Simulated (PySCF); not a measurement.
# Atomic calculation for Hg⁺

Hg⁺, configuration 1s2 2s2 2p6 3s2 3p6 3d10 4s2 4p6 4d10 4f14 5s2 5p6 5d10 6s1, multiplicity 2. Computed at this level: unrestricted BP86, cc-pVDZ-PP with ECP60, scalar-relativistic core potential (PySCF).

## Input file
```python
from pyscf import gto, scf, dft, mp, cc
import basis_set_exchange as bse
txt = bse.get_basis("cc-pVDZ-PP", elements=["Hg"], fmt="nwchem", header=False)
cut = txt.index("\nECP")
mol = gto.M(atom="Hg 0 0 0", charge=1, spin=1, symmetry="D2h",
            basis=gto.basis.parse(txt[:cut]),
            ecp={"Hg": gto.basis.parse_ecp(txt[cut:])})
mf = dft.UKS(mol, xc="B88,P86")
mf.irrep_nelec = {'Ag': (4, 3), 'B1g': (1, 1), 'B2g': (1, 1), 'B3g': (1, 1), 'B1u': (1, 1), 'B2u': (1, 1), 'B3u': (1, 1)}
mf.kernel()
```

The script is an equivalent of what the driver set up; the driver started from orbitals of its own, so the log can be shorter than this script's would be, and it computed the properties (radii, ⟨L²⟩, response) afterwards. It also set what the script leaves out: ang = 14. It held the occupations shell by shell, which the script's counts by irreducible representation don't always enforce.

Hardware: 1 thread of Arm Neoverse V1, 23 GiB of memory available, shared host.

The run was one of a batch that the task file lists, launched with:
```bash
OMP_NUM_THREADS=1 python <driver script> TASK.json OUT
```

## Output (extracts)
```
damping factor = 0
level_shift factor = 0
DIIS = <class 'pyscf.scf.diis.CDIIS'>
diis_start_cycle = 1
diis_space = 10
diis_damp = 0
SCF conv_tol = 1e-09
SCF conv_tol_grad = None
number electrons alpha = 10  beta = 9
XC functionals = B88,P86
    A. D. Becke.,  Phys. Rev. A 38, 3098 (1988)
    J. P. Perdew.,  Phys. Rev. B 33, 8822 (1986)
cycle= 1 E= -153.253918060324  delta_E= -0.0123  |g|= 0.0626  |ddm|= 0.243
cycle= 2 E= -153.253541712063  delta_E= 0.000376  |g|= 0.0754  |ddm|= 0.0875
cycle= 3 E= -153.255135981496  delta_E= -0.00159  |g|= 0.00176  |ddm|= 0.0482
cycle= 4 E= -153.255137083271  delta_E= -1.1e-06  |g|= 3.97e-05  |ddm|= 0.00121
cycle= 5 E= -153.255137083921  delta_E= -6.5e-10  |g|= 1.11e-06  |ddm|= 3.48e-05
converged SCF energy = -153.255137083921  <S^2> = 0.75071875  2S+1 = 2.0007186
```

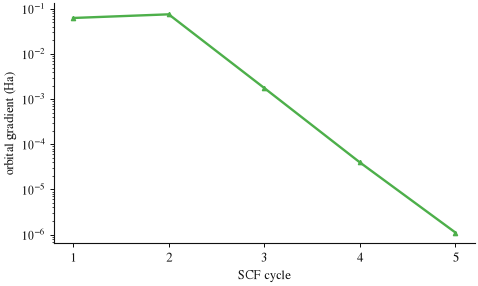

Convergence: orbital gradient against the SCF cycle. The residual falls almost steadily, with no more than small rises or pauses. It goes from 0.063 to 1.1×10⁻⁶ in 5 steps.

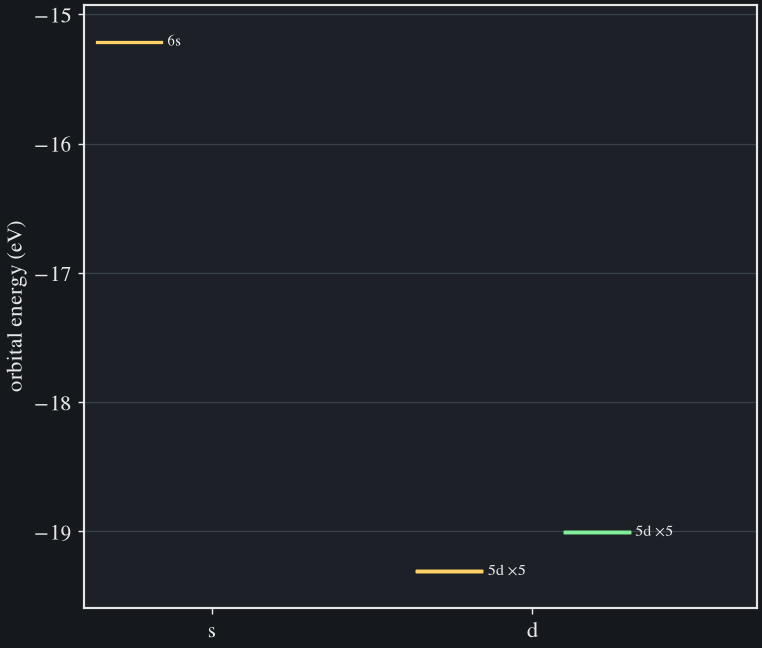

Orbital energies of the mean field, from the top down to −19.3 eV, by angular momentum, α spin at the left of each column and β at the right; ×n counts the orbitals under one label. The highest filled orbital is 6s α at −15.2 eV, the lowest empty one s β at −14.4 eV.

## Outcome

- outcome: converged
- total energy (valence electrons, under a core potential): −153.255137 hartree
- ⟨S²⟩: 0.751
- SCF iterations: 5

## What is odd here

One thing in this input was made odd on purpose: angular grid far too coarse. The program ran to the end. The state is spherical (⟨L²⟩ = 0), so a coarse angular grid should matter little or not at all here.

Cost: the PySCF run behind this took 0.04 s of wall time on one thread of Arm Neoverse V1. The machine was shared with other jobs. Work shared with other runs, such as the integrals, isn't counted.
